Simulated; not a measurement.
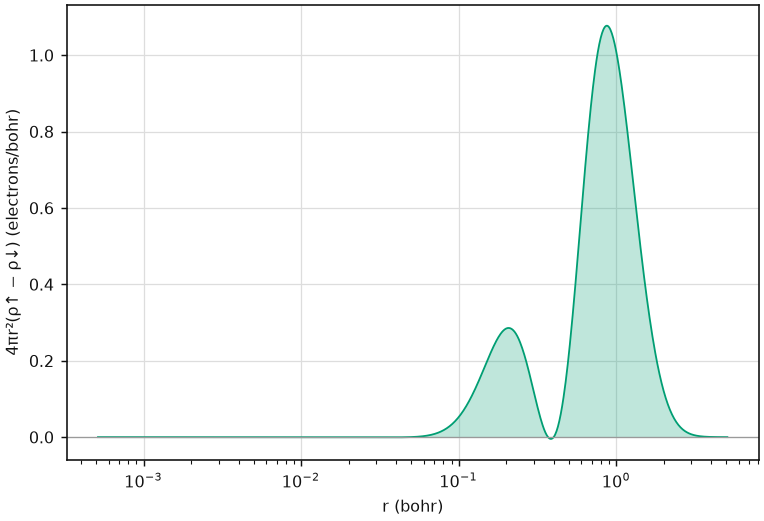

System: Cf³⁺ (Z = 98, 95 electrons), configuration [Rn] 5f9 (5f: 5 up, 4 down). All numbers are computed, not measured: scalar-relativistic Kohn-Sham, PBE, spin-polarised, spherical densities, finite nucleus (the in-house radial solver).

```
Z 98
configuration [Rn] 5f5 5f4
relativity scalar-relativistic
functional pbe,pbe
spin polarised
nucleus finite rms 5.8435 fm
c 137.035999084
```

The plot shows the radial spin density.

Question: What does the plot show?

Answer: The curve integrates to 1 unpaired electron, held by 5f (+1). Its largest value, 1.08 electrons/bohr, lies near r = 0.87 bohr. Regions of the opposite sign are negligible.

The run behind this took 0.44 s of wall time on one thread (processor not recorded).
